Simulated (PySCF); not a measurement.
# C₃H₁₀BP: core binding energies at several levels of theory, part 2 of 3

PySCF 2.14.0. Atoms count from 0.

### Step 6. X-ray photoelectron lines: PBE, X2C

Job settings and geometry (Å):

```
{"job": {"kind": "xps", "xc": "PBE"}, "charge": 0, "multiplicity": 1}
C     -1.607397    -0.381031    -0.700805
C     -0.345680    -0.365239     0.161268
C     -0.465065     0.663204     1.299137
B      0.943295     0.041938    -0.642165
P      2.559604    -0.911932    -0.546344
H     -2.497070    -0.639956    -0.102211
H     -1.787192     0.606583    -1.155744
H     -1.535770    -1.113408    -1.519784
H     -0.216663    -1.359929     0.624641
H     -1.349573     0.447859     1.921672
H      0.415878     0.657564     1.960019
H     -0.581919     1.686019     0.904719
H      0.892437     0.960600    -1.432905
H      3.544172     0.110906    -0.556452
H      2.629528    -1.290520     0.822065
```

With the program's defaults for keys left out, this is: delta-SCF UKS PBE, pcX-2 on the ionised atom, pcseg-1 elsewhere, spin-free X2C.

Log:

```text
ground state, core basis on atom 0 (C), 155 functions
  cycle   1  E = -486.83388457  |g| = 5.13e-01
  cycle   2  E = -486.68627563  |g| = 8.77e-01
  cycle   3  E = -486.91179157  |g| = 8.42e-02
  cycle   4  E = -486.91369797  |g| = 3.84e-02
  cycle   5  E = -486.91414624  |g| = 1.13e-02
  cycle   6  E = -486.91418521  |g| = 3.56e-03
  cycle   7  E = -486.91419067  |g| = 5.46e-04
  cycle   8  E = -486.91419058  |g| = 2.14e-04
  E(ground) = -486.91383189 Eh
hole in C 1s of atom 0
  cycle   1  E = -475.71501224  |g| = 1.52e+00
  cycle   2  E = -474.40757682  |g| = 2.16e+00
  cycle   3  E = -476.17302694  |g| = 4.08e-01
  cycle   4  E = -476.14924426  |g| = 4.04e-01
  cycle   5  E = -476.26231100  |g| = 1.15e-01
  cycle   6  E = -476.27117150  |g| = 3.78e-02
  cycle   7  E = -476.27204839  |g| = 8.32e-03
  cycle   8  E = -476.27207878  |g| = 2.62e-03
  cycle   9  E = -476.27208452  |g| = 5.68e-04
  cycle  10  E = -476.27208337  |g| = 2.65e-04
  E(ion) = -476.27175303 Eh   <S^2> = 0.7607   hole on atom = 1.000   binding energy = 289.586 eV
ground state, core basis on atom 1 (C), 155 functions
  cycle   1  E = -486.91439232  |g| = 7.25e-02
  cycle   2  E = -486.91428764  |g| = 2.49e-02
  cycle   3  E = -486.91410704  |g| = 3.53e-02
  cycle   4  E = -486.91444328  |g| = 3.23e-03
  cycle   5  E = -486.91444715  |g| = 4.72e-04
  E(ground) = -486.91433945 Eh
hole in C 1s of atom 1
  cycle   1  E = -475.71272213  |g| = 1.53e+00
  cycle   2  E = -474.26198290  |g| = 2.26e+00
  cycle   3  E = -476.15176010  |g| = 4.52e-01
  cycle   4  E = -476.09572069  |g| = 4.83e-01
  cycle   5  E = -476.27772749  |g| = 8.27e-02
  cycle   6  E = -476.28194610  |g| = 2.21e-02
  cycle   7  E = -476.28221309  |g| = 9.23e-03
  cycle   8  E = -476.28226187  |g| = 1.42e-03
  cycle   9  E = -476.28226239  |g| = 4.62e-04
  E(ion) = -476.28211527 Eh   <S^2> = 0.7606   hole on atom = 1.000   binding energy = 289.318 eV
ground state, core basis on atom 3 (B), 155 functions
  cycle   1  E = -486.90774280  |g| = 5.67e-02
  cycle   2  E = -486.90763398  |g| = 2.40e-02
  cycle   3  E = -486.90755502  |g| = 2.80e-02
  cycle   4  E = -486.90780623  |g| = 3.10e-03
  cycle   5  E = -486.90780694  |g| = 5.00e-04
  E(ground) = -486.90754061 Eh
hole in B 1s of atom 3
  cycle   1  E = -479.31561862  |g| = 1.18e+00
  cycle   2  E = -477.35736690  |g| = 2.08e+00
  cycle   3  E = -479.55785989  |g| = 5.08e-01
  cycle   4  E = -479.52328022  |g| = 5.35e-01
  cycle   5  E = -479.74866568  |g| = 1.05e-01
  cycle   6  E = -479.75440840  |g| = 7.03e-02
  cycle   7  E = -479.75702607  |g| = 2.06e-02
  cycle   8  E = -479.75740997  |g| = 6.61e-03
  cycle   9  E = -479.75746176  |g| = 3.72e-03
  cycle  10  E = -479.75748480  |g| = 2.00e-03
  cycle  11  E = -479.75749027  |g| = 1.11e-03
  cycle  12  E = -479.75749113  |g| = 1.83e-04
  E(ion) = -479.75731929 Eh   <S^2> = 0.8452   hole on atom = 1.000   binding energy = 194.567 eV
ground state, core basis on atom 4 (P), 166 functions
  cycle   1  E = -487.00904399  |g| = 3.09e-01
  cycle   2  E = -487.00912882  |g| = 3.85e-02
  cycle   3  E = -487.00911605  |g| = 2.77e-02
  cycle   4  E = -487.00922180  |g| = 8.41e-03
  cycle   5  E = -487.00924377  |g| = 1.98e-03
  cycle   6  E = -487.00924274  |g| = 3.76e-04
  E(ground) = -487.00952744 Eh
hole in P 1s of atom 4
  cycle   1  E = -406.99246035  |g| = 4.79e+00
  cycle   2  E = -404.37802093  |g| = 3.10e+00
  cycle   3  E = -395.60585696  |g| = 3.26e+00
  cycle   4  E = -408.07598694  |g| = 3.51e-01
  cycle   5  E = -408.05897752  |g| = 3.97e-01
  cycle   6  E = -408.14269185  |g| = 3.25e-02
  cycle   7  E = -408.14315722  |g| = 1.83e-02
  cycle   8  E = -408.14331829  |g| = 5.60e-03
  cycle   9  E = -408.14333554  |g| = 1.28e-03
  cycle  10  E = -408.14333630  |g| = 4.53e-04
  E(ion) = -408.14368251 Eh   <S^2> = 0.7513   hole on atom = 1.000   binding energy = 2146.049 eV
hole in P 2p of atom 4
  cycle   1  E = -481.63907331  |g| = 1.38e+00
  cycle   2  E = -480.61452502  |g| = 1.72e+00
  cycle   3  E = -481.81303012  |g| = 5.53e-01
  cycle   4  E = -481.99417345  |g| = 2.35e-01
  cycle   5  E = -482.01842567  |g| = 8.94e-02
  cycle   6  E = -482.02309642  |g| = 1.89e-02
  cycle   7  E = -482.02330350  |g| = 7.07e-03
  cycle   8  E = -482.02332904  |g| = 1.78e-03
  cycle   9  E = -482.02333160  |g| = 6.84e-04
  cycle  10  E = -482.02333206  |g| = 1.16e-04
  E(ion) = -482.02367315 Eh   <S^2> = 0.7517   hole on atom = 1.002   binding energy = 135.672 eV
  2p3/2 = 135.443 eV   2p1/2 = 136.335 eV
```

Run time: 21 s. Hardware: 1 thread of Arm Neoverse V1, shared host; peak memory 0.58 GiB.

The holes in one table. −ε is the ground-state orbital energy:

```
     hole  stands for                  environment  ΔSCF (eV; 2p as the shell's mean)  −ε (eV)   ⟨S²⟩
C1s on C0      C0, C2                methyl carbon                             289.59    268.9  0.761
C1s on C1          C1           sp3 CH bonded to B                             289.32    268.9  0.761
B1s on B3          B3      boron bonded to C, P, H                             194.57    177.2  0.845
P1s on P4          P4  phosphorus bonded to B, 2 H                            2146.05   2081.2  0.751
P2p on P4          P4  phosphorus bonded to B, 2 H                             135.74    122.7  0.752
```

Each hole run stands for the others of its class of like atoms.

With the spin-orbit splitting: P4 2p3/2 135.44, 2p1/2 136.33 eV. The table gives each 2p level as the mean over the whole 2p shell (two parts 2p3/2, one part 2p1/2), which differs a little from the single hole in the log.

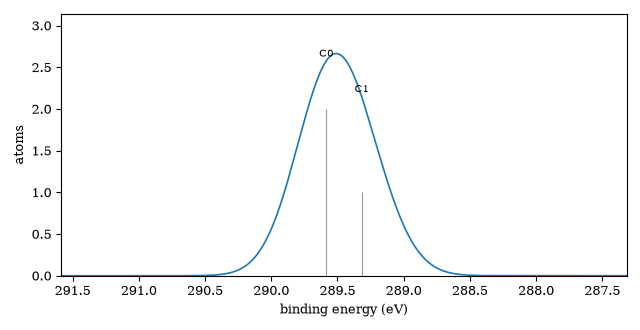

The C1s photoelectron lines, weighted by the number of atoms. Lines are broadened to a width of 0.60 eV (Gaussian).

### Step 7. Core holes by ΔSCF: HF, X2C

The job, as its differences from that of step 6:

```diff
@@ -1,2 +1,2 @@
-{"job": {"kind": "xps", "xc": "PBE"}, "charge": 0, "multiplicity": 1}
+{"job": {"kind": "xps", "xc": "HF"}, "charge": 0, "multiplicity": 1}
 C     -1.607397    -0.381031    -0.700805
```

Level: delta-SCF UKS HF, pcX-2 on the ionised atom, pcseg-1 elsewhere, spin-free X2C.

Log:

```text
ground state, core basis on atom 0 (C), 155 functions
  cycle   1  E = -485.52290402  |g| = 3.59e-01
  cycle   2  E = -485.57805074  |g| = 1.07e-01
  cycle   3  E = -485.58313759  |g| = 4.06e-02
  cycle   4  E = -485.58377658  |g| = 7.78e-03
  cycle   5  E = -485.58382259  |g| = 2.76e-03
  cycle   6  E = -485.58383062  |g| = 9.38e-04
  cycle   7  E = -485.58383168  |g| = 2.75e-04
  E(ground) = -485.58383168 Eh
hole in C 1s of atom 0
  cycle   1  E = -474.35904867  |g| = 1.49e+00
  cycle   2  E = -474.71981579  |g| = 7.56e-01
  cycle   3  E = -474.90752949  |g| = 1.02e-01
  cycle   4  E = -474.91202716  |g| = 2.15e-02
  cycle   5  E = -474.91263256  |g| = 1.40e-02
  cycle   6  E = -474.91303488  |g| = 7.08e-03
  cycle   7  E = -474.91316064  |g| = 2.14e-03
  cycle   8  E = -474.91317050  |g| = 6.35e-04
  cycle   9  E = -474.91317117  |g| = 2.59e-04
  E(ion) = -474.91317117 Eh   <S^2> = 0.7872   hole on atom = 1.000   binding energy = 290.363 eV
ground state, core basis on atom 1 (C), 155 functions
  cycle   1  E = -485.58669592  |g| = 2.72e-02
  cycle   2  E = -485.58677602  |g| = 4.41e-03
  cycle   3  E = -485.58678063  |g| = 1.88e-03
  cycle   4  E = -485.58678161  |g| = 2.77e-04
  E(ground) = -485.58678161 Eh
hole in C 1s of atom 1
  cycle   1  E = -474.36812772  |g| = 1.50e+00
  cycle   2  E = -474.70149589  |g| = 8.19e-01
  cycle   3  E = -474.92822197  |g| = 1.15e-01
  cycle   4  E = -474.93402142  |g| = 2.17e-02
  cycle   5  E = -474.93460553  |g| = 1.31e-02
  cycle   6  E = -474.93495143  |g| = 6.68e-03
  cycle   7  E = -474.93506546  |g| = 1.90e-03
  cycle   8  E = -474.93507290  |g| = 6.12e-04
  cycle   9  E = -474.93507360  |g| = 2.97e-04
  E(ion) = -474.93507360 Eh   <S^2> = 0.7856   hole on atom = 1.000   binding energy = 289.848 eV
ground state, core basis on atom 3 (B), 155 functions
  cycle   1  E = -485.57703056  |g| = 2.43e-02
  cycle   2  E = -485.57711250  |g| = 6.05e-03
  cycle   3  E = -485.57712135  |g| = 2.34e-03
  cycle   4  E = -485.57712293  |g| = 3.27e-04
  E(ground) = -485.57712293 Eh
hole in B 1s of atom 3
  cycle   1  E = -477.96590678  |g| = 1.15e+00
  cycle   2  E = -478.12836065  |g| = 7.01e-01
  cycle   3  E = -478.36608750  |g| = 1.78e-01
  cycle   4  E = -478.38452947  |g| = 2.73e-02
  cycle   5  E = -478.38592822  |g| = 1.68e-02
  cycle   6  E = -478.38668510  |g| = 1.08e-02
  cycle   7  E = -478.38717740  |g| = 8.60e-03
  cycle   8  E = -478.38759787  |g| = 8.26e-03
  cycle   9  E = -478.38796931  |g| = 8.31e-03
  cycle  10  E = -478.38779942  |g| = 8.28e-03
  cycle  11  E = -478.38575391  |g| = 1.11e-02
  cycle  12  E = -478.38527561  |g| = 1.21e-02
  cycle  13  E = -478.38645881  |g| = 1.55e-02
  cycle  14  E = -478.38649084  |g| = 1.37e-02
  cycle  15  E = -478.38760088  |g| = 1.77e-02
  cycle  16  E = -478.38802276  |g| = 1.54e-02
  cycle  17  E = -478.38904017  |g| = 1.11e-02
  cycle  18  E = -478.38744418  |g| = 9.83e-03
  cycle  19  E = -478.38220466  |g| = 5.31e-02
  cycle  20  E = -478.37515389  |g| = 9.29e-02
  cycle  21  E = -478.37646720  |g| = 8.39e-02
  cycle  22  E = -478.37935633  |g| = 6.71e-02
  cycle  23  E = -478.38163914  |g| = 5.12e-02
  cycle  24  E = -478.38088077  |g| = 5.61e-02
  cycle  25  E = -478.38101401  |g| = 5.52e-02
  cycle  26  E = -478.38123120  |g| = 5.47e-02
  cycle  27  E = -478.38115892  |g| = 5.29e-02
  cycle  28  E = -478.38668263  |g| = 1.10e-02
  cycle  29  E = -478.38677222  |g| = 1.21e-02
  cycle  30  E = -478.38638262  |g| = 1.18e-02
  cycle  31  E = -478.38397092  |g| = 2.34e-02
  cycle  32  E = -478.38416746  |g| = 2.29e-02
  cycle  33  E = -478.38421576  |g| = 2.37e-02
  cycle  34  E = -478.38401304  |g| = 2.25e-02
  cycle  35  E = -478.38380278  |g| = 2.21e-02
  cycle  36  E = -478.38382140  |g| = 2.09e-02
  cycle  37  E = -478.38454898  |g| = 1.95e-02
  cycle  38  E = -478.38550788  |g| = 3.03e-02
  cycle  39  E = -478.38604239  |g| = 3.19e-02
  cycle  40  E = -478.38796164  |g| = 2.38e-02
  cycle  41  E = -478.38739015  |g| = 2.86e-02
  cycle  42  E = -478.38310932  |g| = 3.03e-02
  cycle  43  E = -478.38693921  |g| = 1.17e-02
  cycle  44  E = -478.38507067  |g| = 8.44e-03
  cycle  45  E = -478.37144747  |g| = 9.42e-02
  cycle  46  E = -478.37119417  |g| = 9.94e-02
  cycle  47  E = -478.36884099  |g| = 1.09e-01
  cycle  48  E = -478.37146322  |g| = 1.02e-01
  cycle  49  E = -478.37748698  |g| = 6.92e-02
  cycle  50  E = -478.38021855  |g| = 4.88e-02
hole again with damping 0.5
  cycle   1  E = -477.96590678  |g| = 1.15e+00
  cycle   2  E = -478.12836065  |g| = 7.01e-01
  cycle   3  E = -478.38125903  |g| = 7.04e-02
  cycle   4  E = -478.38353456  |g| = 4.30e-02
  cycle   5  E = -478.38465439  |g| = 2.97e-02
  cycle   6  E = -478.38587673  |g| = 1.70e-02
  cycle   7  E = -478.38658393  |g| = 1.13e-02
  cycle   8  E = -478.38713892  |g| = 8.51e-03
  cycle   9  E = -478.38758832  |g| = 8.26e-03
  cycle  10  E = -478.38791350  |g| = 8.24e-03
  cycle  11  E = -478.38784922  |g| = 8.22e-03
  cycle  12  E = -478.38572618  |g| = 1.10e-02
  cycle  13  E = -478.38581413  |g| = 1.09e-02
  cycle  14  E = -478.38673866  |g| = 1.12e-02
  cycle  15  E = -478.38564096  |g| = 1.10e-02
  cycle  16  E = -478.38465760  |g| = 1.25e-02
  cycle  17  E = -478.38633983  |g| = 2.63e-02
  cycle  18  E = -478.38689929  |g| = 2.83e-02
  cycle  19  E = -478.38315638  |g| = 1.37e-02
  cycle  20  E = -478.38611900  |g| = 1.77e-02
  cycle  21  E = -478.38526608  |g| = 7.38e-03
  cycle  22  E = -478.38374134  |g| = 1.19e-02
  cycle  23  E = -478.38333577  |g| = 1.53e-02
  cycle  24  E = -478.38353379  |g| = 1.35e-02
  cycle  25  E = -478.38514351  |g| = 1.05e-02
  cycle  26  E = -478.38608149  |g| = 7.59e-03
  cycle  27  E = -478.38050647  |g| = 3.08e-02
  cycle  28  E = -478.38141017  |g| = 2.06e-02
  cycle  29  E = -478.38526444  |g| = 1.60e-02
  cycle  30  E = -478.38628319  |g| = 6.80e-02
  cycle  31  E = -478.38642891  |g| = 6.56e-02
  cycle  32  E = -478.38659970  |g| = 3.80e-02
  cycle  33  E = -478.38445825  |g| = 2.64e-02
  cycle  34  E = -478.38273195  |g| = 4.14e-02
  cycle  35  E = -478.38335056  |g| = 4.14e-02
  cycle  36  E = -478.38469057  |g| = 5.43e-02
  cycle  37  E = -478.38488478  |g| = 5.52e-02
  cycle  38  E = -478.38484871  |g| = 4.21e-02
  cycle  39  E = -478.38426517  |g| = 1.70e-02
  cycle  40  E = -478.38388003  |g| = 1.97e-02
  cycle  41  E = -478.38280630  |g| = 2.27e-02
  cycle  42  E = -478.38668764  |g| = 2.98e-02
  cycle  43  E = -478.38733509  |g| = 3.23e-02
  cycle  44  E = -478.38715357  |g| = 3.25e-02
  cycle  45  E = -478.38740949  |g| = 3.32e-02
  cycle  46  E = -478.38694426  |g| = 3.26e-02
  cycle  47  E = -478.38697992  |g| = 3.38e-02
  cycle  48  E = -478.38709374  |g| = 3.65e-02
  cycle  49  E = -478.38834171  |g| = 2.86e-02
  cycle  50  E = -478.39128894  |g| = 2.40e-02
  cycle  51  E = -478.39279688  |g| = 1.42e-02
  cycle  52  E = -478.39359488  |g| = 1.20e-02
  cycle  53  E = -478.39071922  |g| = 1.02e-02
  cycle  54  E = -478.39108704  |g| = 1.04e-02
  cycle  55  E = -478.39272651  |g| = 1.01e-02
  cycle  56  E = -478.39328621  |g| = 3.04e-02
  cycle  57  E = -478.39466676  |g| = 1.30e-02
  cycle  58  E = -478.39496880  |g| = 1.44e-03
  cycle  59  E = -478.39494756  |g| = 2.81e-03
  cycle  60  E = -478.39497208  |g| = 9.23e-04
  cycle  61  E = -478.39497419  |g| = 3.58e-04
  E(ion) = -478.39497419 Eh   <S^2> = 1.4429   hole on atom = 1.000   binding energy = 195.436 eV
ground state, core basis on atom 4 (P), 166 functions
  cycle   1  E = -485.67941950  |g| = 8.36e-02
  cycle   2  E = -485.67958168  |g| = 7.00e-03
  cycle   3  E = -485.67959016  |g| = 1.84e-03
  cycle   4  E = -485.67959135  |g| = 6.39e-04
  cycle   5  E = -485.67959166  |g| = 2.25e-04
  E(ground) = -485.67959166 Eh
hole in P 1s of atom 4
  cycle   1  E = -405.53323296  |g| = 4.68e+00
  cycle   2  E = -406.53054587  |g| = 1.06e+00
  cycle   3  E = -406.64383452  |g| = 9.70e-02
  cycle   4  E = -406.64625335  |g| = 1.77e-02
  cycle   5  E = -406.64641297  |g| = 5.46e-03
  cycle   6  E = -406.64644426  |g| = 2.63e-03
  cycle   7  E = -406.64645686  |g| = 1.47e-03
  cycle   8  E = -406.64646361  |g| = 6.14e-04
  cycle   9  E = -406.64646480  |g| = 2.20e-04
  E(ion) = -406.64646480 Eh   <S^2> = 0.7545   hole on atom = 1.000   binding energy = 2150.601 eV
hole in P 2p of atom 4
  cycle   1  E = -480.31472167  |g| = 1.34e+00
  cycle   2  E = -480.64559448  |g| = 4.55e-01
  cycle   3  E = -480.68384835  |g| = 2.83e-02
  cycle   4  E = -480.68443084  |g| = 1.25e-02
  cycle   5  E = -480.68459095  |g| = 6.88e-03
  cycle   6  E = -480.68468497  |g| = 3.79e-03
  cycle   7  E = -480.68472639  |g| = 1.66e-03
  cycle   8  E = -480.68473569  |g| = 5.16e-04
  cycle   9  E = -480.68473636  |g| = 1.83e-04
  E(ion) = -480.68473636 Eh   <S^2> = 0.7636   hole on atom = 1.002   binding energy = 135.917 eV
  2p3/2 = 135.627 eV   2p1/2 = 136.478 eV
```

It took 40 s on 1 thread of Arm Neoverse V1, shared host; peak memory 0.67 GiB.

Binding energies by hole, beside the orbital energy of the ground state; the difference holds orbital relaxation and, for a density functional, its self-interaction error:

```
     hole  stands for                  environment  ΔSCF (eV; 2p as the shell's mean)  −ε (eV)   ⟨S²⟩
C1s on C0      C0, C2                methyl carbon                             290.36    305.4  0.787
C1s on C1          C1           sp3 CH bonded to B                             289.85    305.3  0.786
B1s on B3          B3      boron bonded to C, P, H                  195.44 (doubtful)    207.1  1.443
P1s on P4          P4  phosphorus bonded to B, 2 H                            2150.60   2180.9  0.755
P2p on P4          P4  phosphorus bonded to B, 2 H                             135.91    146.0  0.764
```

Each hole run stands for the others of its class of like atoms.

Doubtful: the ion did not converge, its hole moved, or its ⟨S²⟩ is well above 0.75.

With the spin-orbit splitting: P4 2p3/2 135.63, 2p1/2 136.48 eV. The table gives each 2p level as the mean over the whole 2p shell (two parts 2p3/2, one part 2p1/2), which differs a little from the single hole in the log.

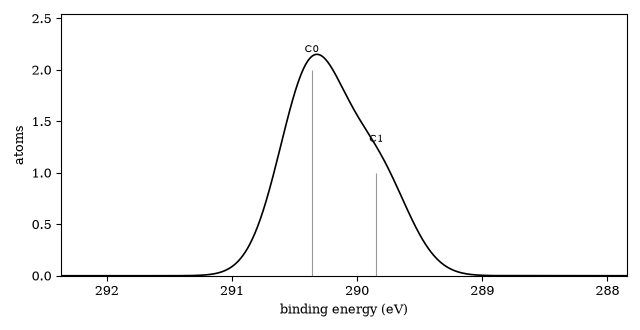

The C1s photoelectron lines, weighted by the number of atoms. Lines are broadened to a width of 0.60 eV (Gaussian).

(Continued in part 3 of 3.)
